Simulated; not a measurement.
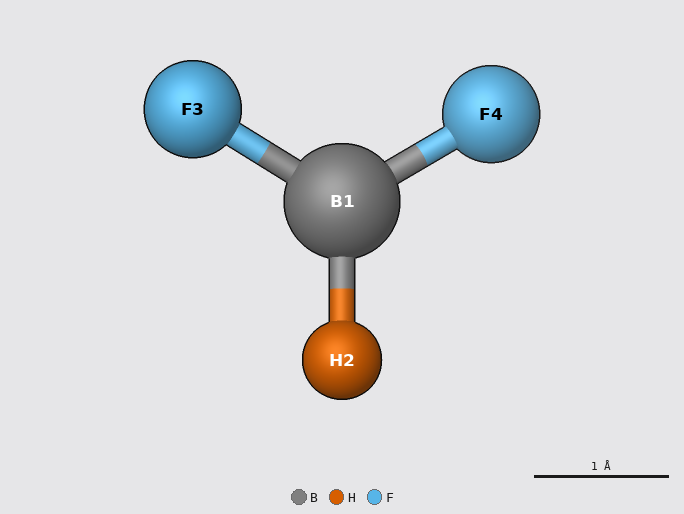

Atoms carry their numbers in the input. The geometry was computed by an optimisation with PBE0-D4/def2-TZVP.

List the bonds and their lengths.

| bond | length (Å) |
| --- | --- |
| B1–H2 | 1.191 |
| B1–F3 | 1.313 |
| B1–F4 | 1.313 |

Cost: the PBE0-D4/def2-TZVP relaxation behind this (4 atoms in its input) took 3.8 s on 4 threads of Intel Xeon at 2.7 GHz. The host was shared with other jobs. The program was a development build.
